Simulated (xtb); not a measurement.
# BSiNH5F (SMILES BN[SiH2]F): GFN2-xTB

We compute a structure relaxation of BSiNH5F. 

The calculation is run with xtb 6.7.1 later snapshot.

5 further runs of the same task are left out: 5 set aside as unsound or not needed.

### 1 The system as given

BSiNH5F: 9 atoms, total charge 0, spin state singlet. As SMILES, `BN[SiH2]F`. The coordinates come from a GFN2-xTB relaxation. This is one conformer, not always the lowest. The run starts from this shape.

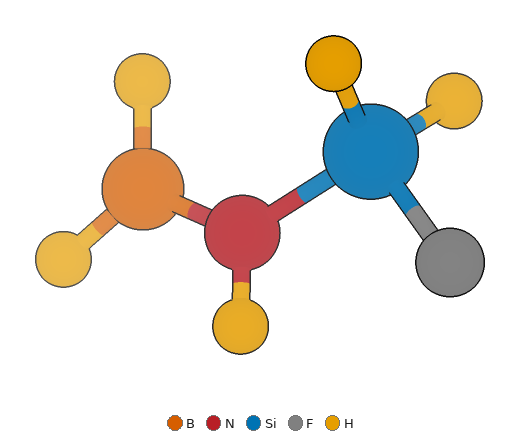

The structure, seen from a chosen angle (boron orange, nitrogen red, silicon blue, fluorine grey, hydrogen amber).

### 2 A geometry optimisation at GFN2-xTB

Input file mol.coord:

```
$coord
     -0.189558427561      2.990661667571      0.462850619705  b
     -0.954179412107      0.469521352925      0.338015311912  n
      0.748539415226     -2.199867976199     -0.503782087564  si
     -1.351078590062     -4.401550089478     -0.382877410110  f
      1.900346385446      3.476359076123     -0.075116613454  h
     -1.630587981156      4.549156597073      1.089691672504  h
     -2.769903861693      0.101912929901      0.811221630779  h
      2.642026094839     -2.871438846369      1.373112796676  h
      1.604396377069     -2.114735814285     -3.113134817708  h
$end
```

Command:

```bash
$ xtb mol.coord --gfn 2 --opt vtight > xtb.out 2> xtb.err
```

Log:

```text
* xtb version 6.7.1
[...]
          :  # basis functions                  27          :
[...]
          :  # electrons                        24          :
[...]
          :  Hamiltonian                  GFN2-xTB          :
[...]
          :  net charge                          0          :
          :  unpaired electrons                  0          :
[...]
   *** convergence criteria satisfied after 13 iterations ***
[...]
   *** GEOMETRY OPTIMIZATION CONVERGED AFTER 9 ITERATIONS ***
[...]
   *** convergence criteria satisfied after 3 iterations ***
[...]
         ::                     SUMMARY                     ::
         :::::::::::::::::::::::::::::::::::::::::::::::::::::
         :: total energy             -13.289638390955 Eh    ::
         :: gradient norm              0.000030412370 Eh/a0 ::
         :: HOMO-LUMO gap              5.310266752586 eV    ::
         ::.................................................::
         :: SCC energy               -13.398436812930 Eh    ::
         :: -> isotropic ES            0.055761829903 Eh    ::
         :: -> anisotropic ES          0.004070286088 Eh    ::
         :: -> anisotropic XC         -0.000461891453 Eh    ::
         :: -> dispersion             -0.004367404945 Eh    ::
         :: repulsion energy           0.108798421974 Eh    ::
         :: add. restraining           0.000000000000 Eh    ::
         :: total charge               0.000000000000 e     ::
         :::::::::::::::::::::::::::::::::::::::::::::::::::::
[...]
        12        2.0000           -0.4113640             -11.1938 (HOMO)
        13                         -0.2162153              -5.8835 (LUMO)
[...]
     #   Z          covCN         q      C6AA      α(0)
     1   5          2.748     0.248    17.663     7.035
     2   7          2.520    -0.346    28.940     7.989
     3  14          3.397     0.568   105.271    20.214
     4   9          0.705    -0.287    12.190     4.123
     5   1          0.939    -0.124     6.490     3.983
     6   1          0.939    -0.115     6.116     3.866
     7   1          0.861     0.172     1.261     1.759
     8   1          0.921    -0.058     4.296     3.241
     9   1          0.921    -0.058     4.294     3.241
[...]
molecular dipole:
                 x           y           z       tot (Debye)
 q only:        0.317      -0.050      -0.085
   full:        0.174       0.055      -0.033       0.472
molecular quadrupole (traceless):
[...]
          | TOTAL ENERGY              -13.289638390955 Eh   |
          | GRADIENT NORM               0.000030412370 Eh/α |
          | HOMO-LUMO GAP               5.310266752586 eV   |
           -------------------------------------------------
[...]
```

Standard error:

```text
normal termination of xtb
```

It took 0.071 s on 1 thread of Arm Neoverse N1, shared host.

Step by step:

| step | energy from the first frame kept (eV) |
| --- | --- |
| 0 | 0.0000 |
| 1 | 0.0000 |
| 2 | -0.0001 |
| 3 | -0.0002 |
| 4 | -0.0002 |
| 5 | -0.0003 |
| 6 | -0.0003 |
| 7 | -0.0003 |
| 8 | -0.0003 |

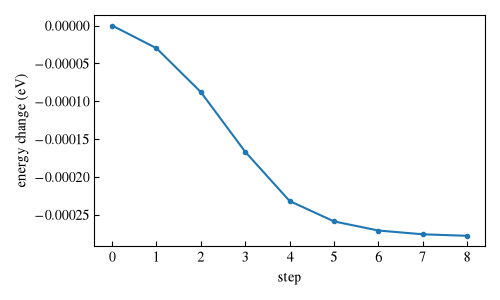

Energy along the run.

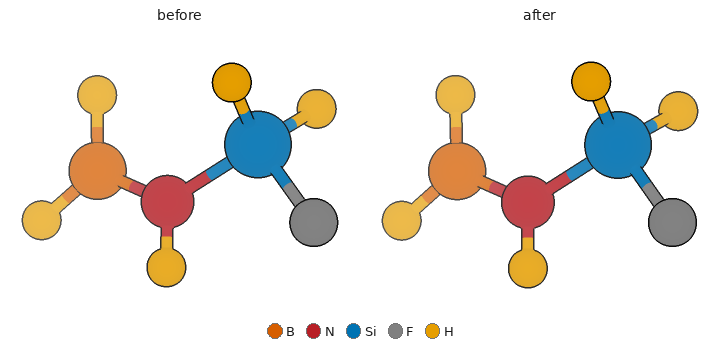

Before and after, at one scale.

After the run. Bond lengths: B1–N2 1.396 Å, N2–Si3 1.734 Å, Si3–F4 1.611 Å, B1–H5 1.170 Å, B1–H6 1.171 Å, N2–H7 1.011 Å, Si3–H8 1.454 Å, Si3–H9 1.454 Å. Some angles: B1–N2–Si3 129.7°, N2–Si3–F4 102.7°, B1–N2–H7 116.6°, Si3–N2–H7 113.7°, N2–B1–H5 118.2°, N2–B1–H6 119.9°, N2–Si3–H8 112.4°, N2–Si3–H9 112.4°, F4–Si3–H8 105.8°, F4–Si3–H9 105.9°.

### 3 Results

Level: GFN2-xTB.

| quantity | value |
| --- | --- |
| total energy at the end | -13.28964 Eh |
| dipole moment | 0.47 D |
| HOMO energy | -11.19 eV |
| LUMO energy | -5.88 eV |
| HOMO–LUMO gap | 5.31 eV |
| dispersion energy | -11.47 kJ/mol |
| mean polarisability (D4 model) | 55.5 bohr³ |

At the final geometry: Bond lengths: B1–N2 1.396 Å, N2–Si3 1.734 Å, Si3–F4 1.611 Å, B1–H5 1.170 Å, B1–H6 1.171 Å, N2–H7 1.011 Å, Si3–H8 1.454 Å, Si3–H9 1.454 Å. Some angles: B1–N2–Si3 129.7°, N2–Si3–F4 102.7°, B1–N2–H7 116.6°, Si3–N2–H7 113.7°, N2–B1–H5 118.2°, N2–B1–H6 119.9°, N2–Si3–H8 112.4°, N2–Si3–H9 112.4°, F4–Si3–H8 105.8°, F4–Si3–H9 105.9°. The optimisation took 9 steps and changed the energy by -0.000 eV. Mulliken charges run from -0.35 on N2 to +0.57 on Si3.
